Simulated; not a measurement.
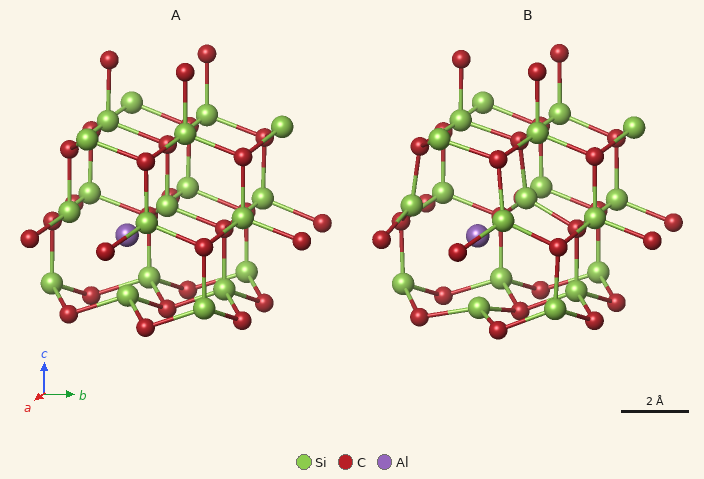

Two geometries of a defect cell of composition Si48C47Al (cell charge +1), drawn at one scale. One is the start of a relaxation, the other its converged end. The picture is a ball-and-stick view of the atoms within 5.0 Å of the atom that moves most (axes of the cell of the calculation (origin shifted)), seen slightly off an axis.

Method: DFT, PBEsol, PAW, plane waves. Settings: plane-wave cutoff 420 eV; k-point mesh 1 × 1 × 1; mesh shifted by (0.25, 0.25, 0.25); no spin polarisation; atoms relaxed in a fixed cell; force threshold 0.03 eV/Å; at most 80 steps.

Which one is relaxed?

Structure B is the relaxed one. A Si atom moves most: 0.39 Å along [−2 1 1]. Largest moves by element: Si 0.39 Å, C 0.15 Å, Al 0.05 Å. The cell stays as it was. Near-neighbour distances that change, for instance: Si–Si 3.062 → 3.733 Å, Si–Si 3.073 → 3.689 Å, Si–Si 3.064 → 3.599 Å, Al–Si 1.898 → 2.332 Å. Among the angles between lasting bonds that change: Si–C–Si 111.8° → 98.2°, Si–C–Si 109.5° → 97.5°, C–Si–C 109.1° → 120.7°. The energy falls by 8.465 eV per cell of the calculation in 6 geometry steps. Largest force component: 13 eV/Å at the start, 0.011 eV/Å at the end. Cost: 5.7 s on 1 × NVIDIA GB200 with 8 threads of Arm Neoverse-V2, peak memory 1.9 GiB.

Limits of the set-up: the cell is charged, on a uniform background, and energies carry no finite-size correction.
